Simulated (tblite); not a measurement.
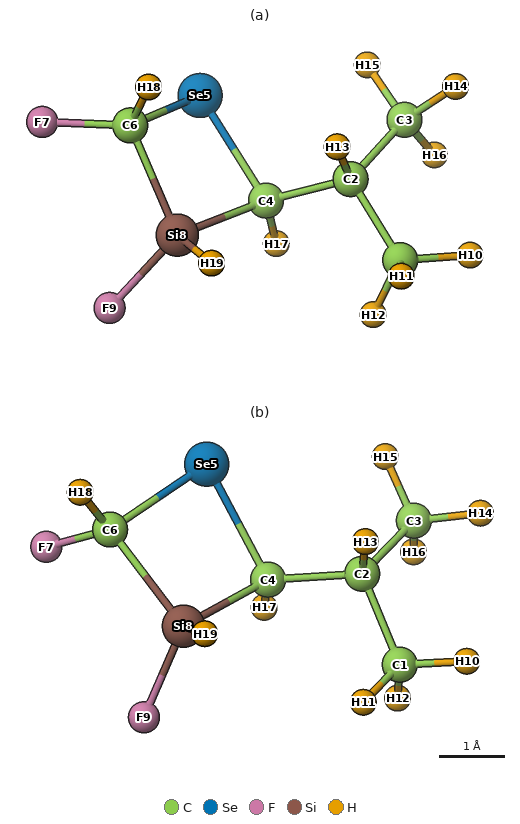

The structure of C₅H₁₀F₂SeSi before (top) and after (bottom) a relaxation, at one scale.

The picture is a ball-and-stick view, seen at a tilt.

Theory: GFN2-xTB geometry optimisation, gas phase in tblite. 

Describe what moved and what it gained.

After 139 geometry steps the energy has fallen by 17.5 kcal/mol. The atom that moves furthest after the best rigid fit is H18 (1.08 Å). Largest moves by element: H 1.08 Å, F 0.86 Å, Se 0.75 Å, C 0.40 Å, Si 0.36 Å. Near-neighbour distances that change, for instance: C6–Si8 1.847 → 1.925 Å, C4–Se5 1.958 → 2.023 Å, Si8–F9 1.672 → 1.607 Å, Se5–C6 1.938 → 1.989 Å. Among the angles between lasting bonds that change: Se5–C4–H17 115.1° → 106.7°, C4–Si8–H19 111.5° → 118.6°, Si8–C6–H18 113.2° → 119.8°. Among other motions, torsion angles change about C1–C2 by about 50°, C4–Si8 by about 35°, C4–Se5 by about 30°. The run took 2.3 s on 1 thread of Arm Neoverse N1 (shared host).
